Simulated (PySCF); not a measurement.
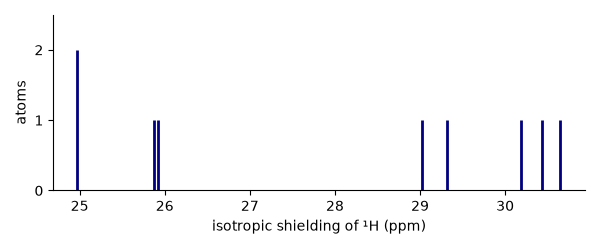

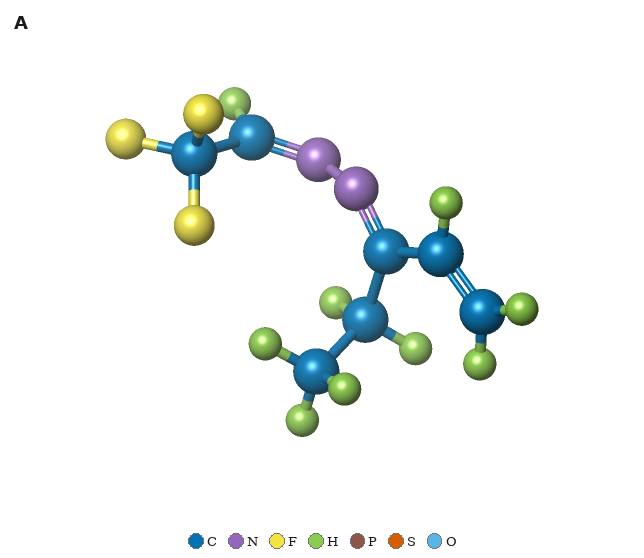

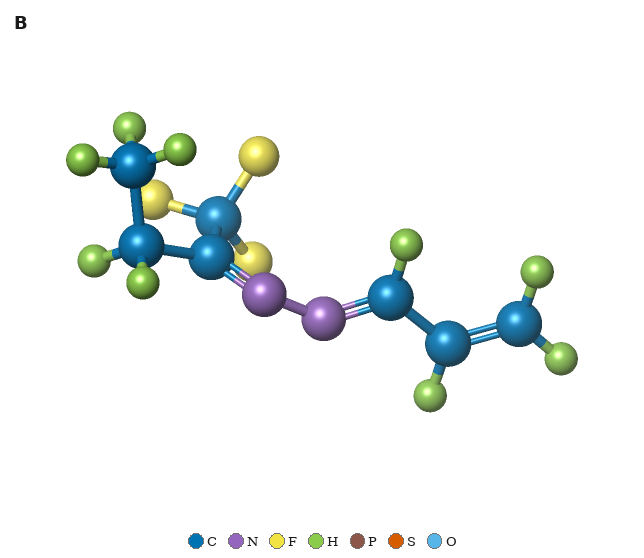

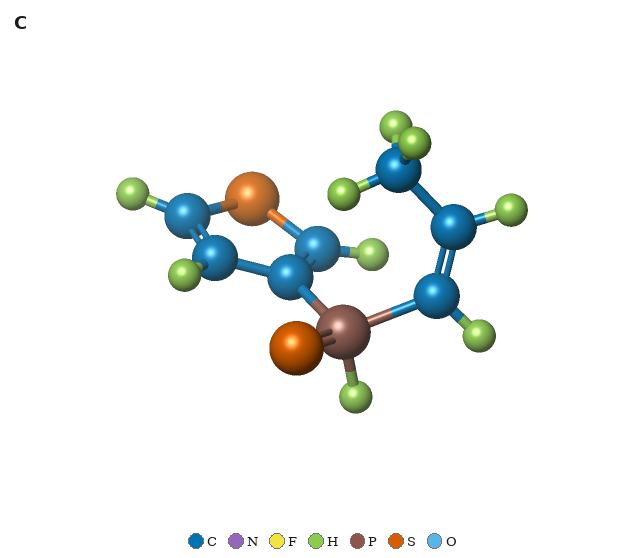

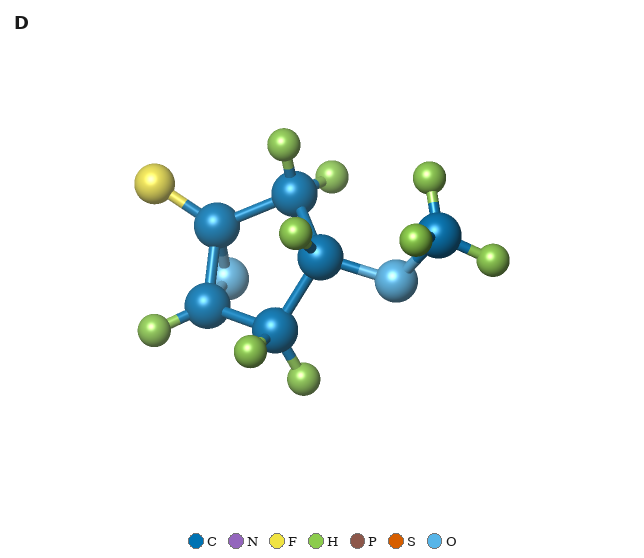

The sticks are computed shieldings of one of the molecules, for one fixed geometry (GFN2-xTB) with near-equal lines merged to their mean. Low shielding means a high chemical shift. Method: GIAO PBE0/pcSseg-1 NMR shielding, non-relativistic, gas phase (PySCF 2.14.0).

> Match the spectrum to a structure.

B, `C=C/C=N/N=C(/CC)C(F)(F)F`. Its 9 H atoms give lines at 24.97 (2 atoms), 25.88, 25.92, 29.02, 29.31, 30.19, 30.43, 30.65 ppm.

The geometry is semi-empirical. Around P such bond lengths and angles can be off by a tenth of an ångström or more and by several degrees, and values that hang on the shape move with them.

Run times: 4 timed runs behind this (PBE0/pcSseg-1 NMR shielding; inputs of 18 to 21 atoms) needed 84 s to 2.9 min of wall time each, on one thread (processor not recorded).
